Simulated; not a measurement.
# Band gap of MoSi2N4/MoSi2N4 (MoSi2N4 type multilayer) from density functionals to GW

Which level of theory is worth its cost for the gap of MoSi2N4/MoSi2N4 (MoSi2N4 type multilayer)?

Main program and level: unnamed code; density functionals, hybrids and G0W0, plane waves, PAW.

## 1. Starting point

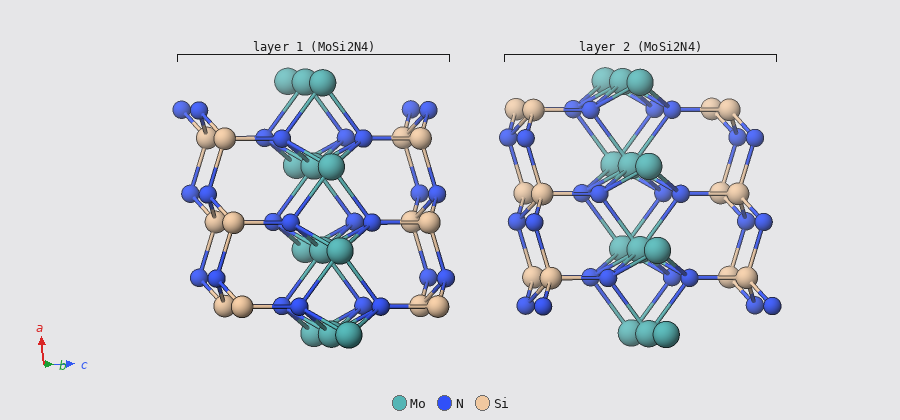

The cell as given, from the side, with the c axis across the page (molybdenum teal, nitrogen blue, silicon light orange). 3×2×1 cells are drawn. Bonds to atoms that aren't drawn are left out. Some periodic images of atoms are drawn too.

The cell holds 14 atoms: 2 Mo, 8 N and 4 Si. Cell: a = 2.879 Å, b = 2.879 Å, c = 56.400 Å, α = 90.0°, β = 90.0°, γ = 120.0°. Regions: layer 1 (MoSi2N4), 7 atoms (1 Mo, 4 N and 2 Si); layer 2 (MoSi2N4), 7 atoms (1 Mo, 4 N and 2 Si). Vacuum lies along c.

As a file:

```xyz
14
Lattice="2.8792 0.0000 0.0000 -1.4396 2.4934 0.0000 0.0000 0.0000 56.4000" Properties=species:S:1:pos:R:3
Mo    0.0000    0.0000   23.3914
N     0.0000    1.6623   24.6239
N     0.0000    1.6623   22.1578
Si    0.0000    1.6623   26.3574
Si    0.0000    1.6623   20.4226
N     1.4396    0.8311   26.8581
N     1.4396    0.8311   19.9114
Mo    0.0000    0.0000   33.0086
N     1.4396    0.8311   34.2422
N     1.4396    0.8311   31.7761
Si    1.4396    0.8311   35.9774
Si    1.4396    0.8311   30.0426
N     0.0000    1.6623   36.4886
N     0.0000    1.6623   29.5419
```

The structure was relaxed with PBEsol-D3(BJ). At the settings of the band run the largest force is still 0.09 eV/Å. The runs that relaxed it are not among those shown. The default PAW set here is soft_2. Its files were made with PBE. The Coulomb interaction is cut off across the vacuum.

## 2. PBEsol on the 9×9×1 mesh

Levels along a band path, at the cheap level, show where the edges lie and whether the meshes to come will hold them.

This step: DFT, PBEsol, plane waves, PAW.

Contents of input.yaml:

```yaml
crystal:
  lattice:
    - [2.8791578007, 0.0, 0.0]
    - [-1.4395789003, 2.4934237969, 0.0]
    - [0.0, 0.0, 56.4]
  atoms:
    - { symbol: Mo, position: [0.0, 0.0, 0.41474025] }
    - { symbol: "N", position: [0.3333333333, 0.6666666667, 0.4365931305] }
    - { symbol: "N", position: [0.3333333333, 0.6666666667, 0.3928692636] }
    - { symbol: Si, position: [0.3333333333, 0.6666666667, 0.4673304394] }
    - { symbol: Si, position: [0.3333333333, 0.6666666667, 0.3621036953] }
    - { symbol: "N", position: [0.6666666667, 0.3333333333, 0.4762082946] }
    - { symbol: "N", position: [0.6666666667, 0.3333333333, 0.3530384025] }
    - { symbol: Mo, position: [0.0, 0.0, 0.58525975] }
    - { symbol: "N", position: [0.6666666667, 0.3333333333, 0.6071307364] }
    - { symbol: "N", position: [0.6666666667, 0.3333333333, 0.5634068695] }
    - { symbol: Si, position: [0.6666666667, 0.3333333333, 0.6378963047] }
    - { symbol: Si, position: [0.6666666667, 0.3333333333, 0.5326695606] }
    - { symbol: "N", position: [0.3333333333, 0.6666666667, 0.6469615975] }
    - { symbol: "N", position: [0.3333333333, 0.6666666667, 0.5237917054] }
  periodic: [true, true, false]
kpoints:
  mp_grid: { grid: [9, 9, 1] }
  band_path:
    path:
      - [0, 0, 0]
      - [0.5, 0, 0]
      - [0.3333333333333, 0.3333333333333, 0]
      - [0, 0, 0]
    npoints: 10
hamiltonian:
  xc: pbesol
scf:
  occupations: { method: fermi_dirac, width: 0.02 }
  n_extra_bands: 8
output:
  eigenvalues: true
  forces: true
  stress: true
  write_density: true
  write_potential: true
  elf: true
  volumetric_format: npy
```

Started as:

```sh
dft run input.yaml --threads 4 --pin off --max-ram 17510MiB --backend cpu --events-out ev --progress --plain --runs-dir out
```

Numbers of over 12 decimals in the logs are rounded to 6 here.

Output:

```text
scf.n_extra_bands = 8 over 42 filled bands (N_el = 84.0): the run solves 50 bands
Engine: dft, aarch64-unknown-linux-gnu
Pseudopotentials: kind: paw
Pseudopotential: Mo, paw, valence charge 14, recommended cutoff 420 eV (normal), Mo.paw
Pseudopotential: N, paw, valence charge 5, recommended cutoff 420 eV (normal), N.paw
Pseudopotential: Si, paw, valence charge 4, recommended cutoff 420 eV (normal), Si.paw
Functional definition: PBEsol
  exchange = pbesol_x
  correlation = pbesol_c
Crystal: 14 atoms, lattice volume = 404.893 Å³
Basis set: ecut = 420 eV, 7917 PW (Γ), exchange–correlation on 40×40×768 points (8 copies of the dense FFT grid, shifted against one another)
Bands: 50, of which v1, the nominal top of the filled ones, is band 42 counted from 1 (41 counted from 0)
Symmetry: 12 space group operations
Space group: P-3m1 (ITA 164), of the structure as read, at distance tolerance 7.4e-5 Å
k-points: 12 of 81
Non-local potential: Mo, projectors of the file, l = 0: 3, l = 1: 2, l = 2: 2, l = 3: 1
Non-local potential: N, projectors of the file, l = 0: 2, l = 1: 2, l = 2: 1
Non-local potential: Si, projectors of the file, l = 0: 2, l = 1: 2, l = 2: 2
PAW form: soft (Blöchl's): semilocal exchange-correlation on the pseudo side does not see the compensation charge
PAW frozen core: Mo, regenerated for the run's functional, and the local potential with it (the file was generated under x = pbe(κ = 0.804, μ = 0.219515), c = pbe(β = 0.066725))
PAW frozen core: N, regenerated for the run's functional, and the local potential with it (the file was generated under x = pbe(κ = 0.804, μ = 0.219515), c = pbe(β = 0.066725))
PAW frozen core: Si, regenerated for the run's functional, and the local potential with it (the file was generated under x = pbe(κ = 0.804, μ = 0.219515), c = pbe(β = 0.066725))
PAW one-centre angular grid: Mo, 590 points (default); XC on 64 Gauss nodes
PAW one-centre angular grid: N, 110 points (default); XC on 64 Gauss nodes
PAW one-centre angular grid: Si, 110 points (default); XC on 64 Gauss nodes
Initial density: superposition of atomic densities (neutral atoms: chi_scale 0, normalization atom), corrected by the library's trained network
Initial wavefunctions: pseudopotential atomic-orbital guess
Functional: x = pbesol(κ = 0.804, μ = 0.123457), c = pbesol(β = 0.046)
SCF iter   1: F=—  HF=-15323.817271 eV  |F-HF|=—  |Δ(HF+E_count)|=         —  Δρ=7.92e-3  dr2=2.48e-1  ethr=1.77e-3  ⟨swp⟩=15.8  Hψ=4796  notcnv=0
preconditioner: auto → Resta (q_TF=auto, 2.099 Å⁻¹)  ε∞=2.9  [insulator: Δε(μ)=1.695 eV  Ē_g=10.966 eV  σ=0.020 eV  W_gap=1.00  n_scr=36 (ndim 8)  ℏωp=15.2 eV  f_vac=0.650  D(μ)=0.00/eV (n_scr^D=0)  ε∞_Penn≈2.9  vacuum switching on, ρ_ref=8.7e-3 e/Å³]
SCF iter   2: F=—  HF=-15323.771822 eV  |F-HF|=—  |Δ(HF+E_count)|=   4.54e-2  Δρ=3.13e-3  dr2=7.29e-2  ethr=2.96e-4  ⟨swp⟩=3.4  Hψ=1484  notcnv=0  defer=30
SCF iter   3: F=—  HF=-15323.766466 eV  |F-HF|=—  |Δ(HF+E_count)|=   5.36e-3  Δρ=1.70e-3  dr2=1.60e-2  ethr=8.68e-5  ⟨swp⟩=3.3  Hψ=1155  notcnv=0  defer=30
SCF iter   4: F=—  HF=-15323.766362 eV  |F-HF|=—  |Δ(HF+E_count)|=   1.04e-4  Δρ=9.53e-4  dr2=2.99e-3  ethr=1.90e-5  ⟨swp⟩=3.0  Hψ=1175  notcnv=0  defer=30
SCF iter   5: F=—  HF=-15323.766932 eV  |F-HF|=—  |Δ(HF+E_count)|=   5.70e-4  Δρ=3.92e-4  dr2=1.41e-3  ethr=3.55e-6  ⟨swp⟩=3.4  Hψ=1345  notcnv=0  defer=30
SCF iter   6: F=—  HF=-15323.766836 eV  |F-HF|=—  |Δ(HF+E_count)|=   9.62e-5  Δρ=8.27e-5  dr2=5.10e-5  ethr=1.68e-6  ⟨swp⟩=2.8  Hψ=986  notcnv=0  defer=30
SCF iter   7: F=—  HF=-15323.767266 eV  |F-HF|=—  |Δ(HF+E_count)|=   4.30e-4  Δρ=4.00e-5  dr2=9.89e-6  ethr=6.07e-8  ⟨swp⟩=3.6  Hψ=1520  notcnv=0  defer=30
SCF iter   8: F=—  HF=-15323.767269 eV  |F-HF|=—  |Δ(HF+E_count)|=   3.27e-6  Δρ=1.17e-5  dr2=8.59e-7  ethr=1.18e-8  ⟨swp⟩=3.4  Hψ=1247  notcnv=0  defer=30
SCF iter   9: F=-15323.767270 eV  HF=-15323.767270 eV  |F-HF|=1.41e-8  |Δ(HF+E_count)|=   2.92e-7  Δρ=4.59e-6  dr2=9.52e-8  ethr=1.19e-10  ⟨swp⟩=27.0  Hψ=8758  notcnv=0
SCF 1 converged in 9 iterations: F = -15323.767270 eV  dr2 = 9.52e-8
[...]
NSCF: frozen V_eff on 31 k-points
WARN: The output density's exchange-correlation potential varies sharply where the density is thin. Do not read a vacuum level from v_tot or v_xc, or from such a field of the output density. On a cell that repeats whose density bears no net charge and no dipole along the vacuum's axis use v_es (v_loc + v_h of the components); under efield.dipole_correction with no amplitude use v_es + v_field, which holds any externa [...]
SCF converged after 9 iterations
Free energy (F): -15323.767270 eV
Harris-Foulkes:  -15323.767270 eV  (|F-HF|=1.41e-8)
Internal energy: -15323.767270 eV  (E = F + TS)
E sigma→0 (E₀):  -15323.767270 eV
Fermi energy:    -4.496741 eV
--- Per-component energies (eV) ---
  E_band       = -1638.685108
  E_kinetic    = 2133.405577
  E_local      = -714309.242209  (includes V_loc(G=0)·N_el)
  E_nonlocal   = 749.653884
  E_hartree    = 355756.004516
  E_xc         = -1072.610439
  E_vxc        = -1269.489312  (∫ρ·V_xc dr)
  E_paw        = -9265.060450  (= ΣΔE_a)
  E_vpaw       = -455.174313  (= ΣTr[D̂ρ^β])
  E_aug_tail   = 0.000948  (compensation charges beyond the density's cutoff)
  E_ewald      = 350683.311273
  E_core_change = 0.769632  (= ΣΔE_core)
  E_smearing   = -0.000000  (= −TS)
  E_closure    = 0.000000  (closes the sum)
  Σ components = -15323.767270   (vs F -15323.767270, Δ=0.00e0)
--- Forces (eV/Å), atoms counted from 1 ---
  atom   1  Mo    -0.00000000     0.00000000    -0.03269285
  atom   2  N     -0.00000000     0.00000000     0.00682596
  atom   3  N     -0.00000000     0.00000000    -0.02259111
  atom   4  Si    -0.00000000     0.00000000     0.00217526
  atom   5  Si    -0.00000000     0.00000000    -0.08967471
  atom   6  N      0.00000000    -0.00000000     0.00455003
  atom   7  N      0.00000000    -0.00000000    -0.03809264
  atom   8  Mo     0.00000000     0.00000000     0.03269285
  atom   9  N      0.00000000    -0.00000000     0.02259111
  atom  10  N      0.00000000    -0.00000000    -0.00682596
  atom  11  Si     0.00000000    -0.00000000     0.08967471
  atom  12  Si     0.00000000     0.00000000    -0.00217526
  atom  13  N     -0.00000000     0.00000000     0.03809264
  atom  14  N     -0.00000000     0.00000000    -0.00455003
  max |Σ_I F_I| component: 1.39e-16 eV/Å
--- 2D stress c σ (N/m, compression-positive) ---
        7.359183       0.000000       0.000000
        0.000000       7.359183       0.000000
        0.000000       0.000000       0.000000
  P = ½ c Tr σ = 7.3592 N/m
--- Band table (eV; the first three rows and the last of 12) ---
  k-point 0: bands = [... 38 lower, -8.0141, -7.3605, -5.4442, -5.3216, -2.5566, -2.5566, -2.5554, -2.5554, ... 4 higher]
  k-point 1: bands = [... 38 lower, -7.6954, -7.3295, -5.6950, -5.6426, -2.7532, -2.6723, -2.6008, -2.6004, ... 4 higher]
  k-point 2: bands = [... 38 lower, -7.8515, -7.4511, -6.4368, -6.4157, -2.6827, -2.6597, -2.6577, -2.5775, ... 4 higher]
  k-point 11: bands = [... 38 lower, -7.7403, -7.7403, -5.7871, -5.7871, -3.6442, -3.6442, -1.2087, -1.2087, ... 4 higher]
```

It took 15 s on 4 threads of Arm Neoverse V1, shared host; peak memory 0.99 GiB.

The column dr2 measures how far the density is from self-consistency, as an energy; F and HF (Harris–Foulkes) agree once it is small.

This step gave:

```
filled bands                    : 42
gap                             : 1.677 eV
valence top at                  : Γ
conduction bottom at            : K
least direct gap                : 2.143 eV
cell height                     : 56.40 Å
thickness between outer atoms   : 16.58 Å
ionisation potential (top face) : 5.321 eV
electron affinity (top face)    : 3.644 eV
```

The gap is indirect, with the least direct gap 0.47 eV higher.

## 3. PBEsol+SOC on the 9×9×1 mesh

Spin-orbit coupling can split or shift the edges; a non-collinear run measures by how much.

This step: DFT, PBEsol with spin-orbit coupling, plane waves, PAW.

input.yaml, as its differences from that of step 2:

```diff
@@ -24,8 +24,4 @@
   band_path:
-    path:
-      - [0, 0, 0]
-      - [0.5, 0, 0]
-      - [0.3333333333333, 0.3333333333333, 0]
-      - [0, 0, 0]
-    npoints: 10
+    path: [[0.0, 0.0, 0.0], [0.5, 0.0, 0.0], [0.3333333333, 0.3333333333, 0.0]]
+    npoints: 1
 hamiltonian:
@@ -33,4 +29,7 @@
 scf:
-  occupations: { method: fermi_dirac, width: 0.02 }
-  n_extra_bands: 8
+  occupations: { method: fixed }
+  n_extra_bands: 16
+magnetization:
+  noncollinear: true
+  spin_orbit: true
 output:
```

Output:

```text
[...]
non-collinear run that drives no moment, with spin-orbit: no starting moment large enough to seed its density (crystal.atoms[].spin), no starting occupations that ask for one, no magnetisation constraint and no magnetic field, so the semilocal B_xc is pinned to zero
Crystal: 14 atoms, lattice volume = 404.893 Å³
Basis set: ecut = 420 eV, 7917 PW (Γ), exchange–correlation on 40×40×768 points (8 copies of the dense FFT grid, shifted against one another)
Bands: 100, of which v1, the nominal top of the filled ones, is band 84 counted from 1 (83 counted from 0)
Symmetry: 12 space group operations + 12 with time reversal
[...]
k-points: 12 of 81
Projection manifold: j_resolved (fully-relativistic pseudo-atomic orbitals)
[...]
atom  10  N      0.00000000    -0.00000000    -0.00693266
  atom  11  Si     0.00000000     0.00000000     0.08956070
  atom  12  Si     0.00000000    -0.00000000    -0.00185397
  atom  13  N     -0.00000000     0.00000000     0.03788071
  atom  14  N     -0.00000000     0.00000000    -0.00461231
  max |Σ_I F_I| component: 5.55e-17 eV/Å
--- 2D stress c σ (N/m, compression-positive) ---
        7.350680       0.000000       0.000000
        0.000000       7.350680       0.000000
        0.000000       0.000000       0.000000
  P = ½ c Tr σ = 7.3507 N/m
--- Band table (eV; the first three rows and the last of 12) ---
  k-point 0: bands = [... 80 lower, -5.4448, -5.4448, -5.3224, -5.3224, -2.6064, -2.6064, -2.6053, -2.6053, ... 12 higher]
  k-point 1: bands = [... 80 lower, -5.6955, -5.6955, -5.6432, -5.6432, -2.7684, -2.7684, -2.6970, -2.6970, ... 12 higher]
  k-point 2: bands = [... 80 lower, -6.4367, -6.4367, -6.4156, -6.4156, -2.7178, -2.7178, -2.6799, -2.6799, ... 12 higher]
  k-point 11: bands = [... 80 lower, -5.8517, -5.8517, -5.7230, -5.7230, -3.6474, -3.6474, -3.6447, -3.6447, ... 12 higher]
[key lines of the parts left out:]
SCF converged after 12 iterations
Magnetization: |M| = 0.0000 μB,  M = (+0.0000, +0.0000, +0.0000) μB
Free energy (F): -15326.069601 eV
Fermi energy:    -5.322427 eV
```

The job ended after 96 s (4 threads; peak memory 2.8 GiB).

Numbers from this step:

* gap: 1.675 eV
* valence top at: Γ
* conduction bottom at: K
* least direct gap: 2.076 eV
* cell height: 56.40 Å
* thickness between outer atoms: 16.58 Å
* ionisation potential (top face): 5.322 eV
* electron affinity (top face): 3.647 eV

The gap is that of PBEsol.

## 4. HSE06 on the 6×6×1 mesh

The screened hybrid is the usual rung above semilocal functionals: a quarter of exact exchange, cut off beyond a few ångström.

This step: DFT, HSE06, plane waves, PAW.

input.yaml, as its differences from that of step 3:

```diff
@@ -22,3 +22,3 @@
 kpoints:
-  mp_grid: { grid: [9, 9, 1] }
+  mp_grid: { grid: [6, 6, 1] }
   band_path:
@@ -27,16 +27,7 @@
 hamiltonian:
-  xc: pbesol
+  xc: hse06
 scf:
   occupations: { method: fixed }
-  n_extra_bands: 16
-magnetization:
-  noncollinear: true
-  spin_orbit: true
+  n_extra_bands: 8
 output:
   eigenvalues: true
-  forces: true
-  stress: true
-  write_density: true
-  write_potential: true
-  elf: true
-  volumetric_format: npy
```

Output:

```text
[...]
davidson cushion auto → on  (no smearing: the cushion is to keep the highest requested band from converging to the state above it; pin scf.eigensolver.cushion to override)
Crystal: 14 atoms, lattice volume = 404.893 Å³
Basis set: ecut = 420 eV, 7917 PW (Γ)
Bands: 50, of which v1, the nominal top of the filled ones, is band 42 counted from 1 (41 counted from 0)
Symmetry: 12 space group operations
[...]
k-points: 7 of 36
[...]
k-point 0: bands = [... 38 lower, -8.8667, -8.2440, -5.9641, -5.8494, -2.1702, -2.1702, -2.1691, -2.1691, ... 4 higher]
  k-point 1: bands = [... 38 lower, -8.6291, -8.2848, -6.6332, -6.6122, -2.3782, -2.2813, -2.2715, -2.2704, ... 4 higher]
  k-point 2: bands = [... 38 lower, -8.7123, -8.3105, -7.3889, -7.3205, -2.1886, -2.1710, -2.1681, -2.0758, ... 4 higher]
  k-point 6: bands = [... 38 lower, -8.6540, -8.6540, -6.2400, -6.2400, -3.5971, -3.5971, -0.6729, -0.6729, ... 4 higher]
  the weakly bound empty levels are not read free of the cell's end (exact_exchange)
[key lines of the parts left out:]
Free energy (F): -15545.734539 eV
Fermi energy:    -5.849423 eV
```

Elapsed: 2.5 min, on 4 threads; peak memory 6.7 GiB; 9.3 min of CPU time.

This step gave:

```
gap                             : 2.252 eV
valence top at                  : Γ
conduction bottom at            : K
least direct gap                : 2.643 eV
ionisation potential (top face) : 5.849 eV
electron affinity (top face)    : 3.597 eV
```

The gap stands +0.57 eV against PBEsol.

## 5. G0W0@PBEsol, 6×6×1 mesh, 277 empty bands, screening to 45 eV

G0W0 replaces the xc potential by the self-energy, built once from these orbitals. Only a window of levels is corrected, while the sums run over the empty bands that the input names.

This step: G0W0 on PBEsol, plane waves, PAW.

input.yaml, as its differences from that of step 4:

```diff
@@ -23,11 +23,12 @@
   mp_grid: { grid: [6, 6, 1] }
-  band_path:
-    path: [[0.0, 0.0, 0.0], [0.5, 0.0, 0.0], [0.3333333333, 0.3333333333, 0.0]]
-    npoints: 1
 hamiltonian:
-  xc: hse06
+  xc: pbesol
 scf:
   occupations: { method: fixed }
-  n_extra_bands: 8
-output:
-  eigenvalues: true
+  convergence: { dr2_threshold: 1.0e-10 }
+gw:
+  n_empty_bands: 277
+  ecut_chi: 45.0
+  qp_bands: [v4, c4]
+  qp_kpoints: band_edges
+  screening: { model: contour_deformation }
```

Output:

```text
[...]
Crystal: 14 atoms, lattice volume = 404.893 Å³
Basis set: ecut = 420 eV, 7917 PW (Γ)
Bands: 56, of which v1, the nominal top of the filled ones, is band 42 counted from 1 (41 counted from 0)
Symmetry: 12 space group operations
[...]
k-points: 7 of 36
[...]
0    46     -2.5572   -15.1758    -3.7080   -20.2040  0.7598    -1.1889    -1.2369  root
[...]
6    43     -3.6478   -17.1377    -3.1464   -21.5657  0.7634    -2.3287    -2.3663  root
     6    44     -3.6478   -17.1377    -3.1464   -21.5657  0.7634    -2.3287    -2.3663  root
     6    45     -1.2097   -15.9851    -4.9566   -22.2612  0.7372     0.1817     0.1098  root
     6    46     -1.2097   -15.9851    -4.9566   -22.2612  0.7372     0.1817     0.1098  root
[key lines of the parts left out:]
SCF converged after 13 iterations
Free energy (F): -15323.763556 eV
Fermi energy:    -5.324811 eV
```

Wall time 2.7 min (4 threads); peak memory 2.1 GiB.

This step gave:

```
bands summed                                 : 319
plane waves in the screening matrix          : 307
G0W0 gap on the mesh                         : 2.472 eV
k of the valence top                         : 0, 0, 0
k of the conduction bottom                   : 0.3333, 0.3333, 0
starting gap on the mesh                     : 1.677 eV
least direct G0W0 gap on the computed points : 2.876 eV
```

The gap on the mesh goes from 1.68 eV to 2.47 eV, a correction of +0.79 eV. Between the two edge states, bare exchange in place of the xc potential would open the gap by 5.51 eV, and correlation takes back 4.72 eV.

## 6. The ladder

Times are wall times on 4 threads of Arm Neoverse V1, shared host, good to a factor of about two. G0W0 rows are gaps on the mesh, lowered by the amount that the mesh misses the start's edges, a rough step that assumes the same correction there, and left as they are where G0W0 moved an edge. Each GW time includes its own self-consistent start, and the row with a band path holds that path's cost.

| level | mesh | empty bands, cutoff | gap (eV) | least direct gap (eV) | time |
| --- | --- | --- | --- | --- | --- |
| PBEsol | 9×9×1 | - | 1.68 | 2.14 | 15 s |
| PBEsol+SOC | 9×9×1 | - | 1.68 | 2.08 | 96 s |
| HSE06 | 6×6×1 | - | 2.25 | 2.64 | 2.5 min |
| G0W0@PBEsol | 6×6×1 | 277, 45 eV | 2.47 | - | 2.7 min |

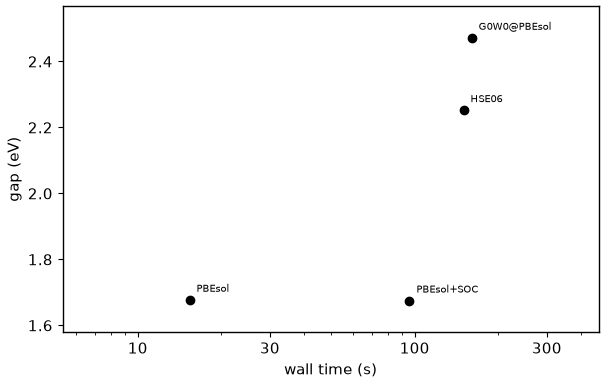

Gap against wall time for each level.

## 7. Summary of results

| Quantity | Value |
| --- | --- |
| PBEsol | 1.68 eV |
| PBEsol+SOC | 1.68 eV |
| HSE06 | 2.25 eV |
| G0W0@PBEsol | 2.47 eV (319 bands) |
| how G0W0 is read | gap on the mesh, lowered by the amount that the mesh misses the start's edges, a rough step that assumes the same correction there |
| known limits | not at the basis limit; coarse mesh for a sheet; no spin-orbit coupling |

In words: The lowest rung within 0.25 eV of G0W0@PBEsol is HSE06 (2.25 eV). Of the functionals, HSE06 lies nearest G0W0@PBEsol (−0.22 eV). Spin-orbit coupling changes the PBEsol gap by −0.002 eV; only rows marked SOC hold it. Bands and cutoff are finite, so the gap is not at the basis limit. The miss can reach some tenths of an eV and take either sign; the mesh is an error of its own. The mesh in the plane is coarse for a sheet; gap and any exciton binding can still move on denser ones.

[Paths, hosts, dates, memory and timing lines, banners, echoed tables and standing remarks are left out of the program output.]

[Logs are printed without paths, hosts, clocks, repeated set-up lines and the standing remarks that a program may print on its own settings, such as how far it seeks lower states.]

[Runs of the session that timed out or met a known fault of the program may be left out.]

[Cells called generated may have been cut or substituted from an entry of the Crystallography Open Database or the Materials Project.]

[Hosts, paths, dates, database ids (printed as entryN), source tags and the programs' standing remarks are cut or masked in the printed files.]
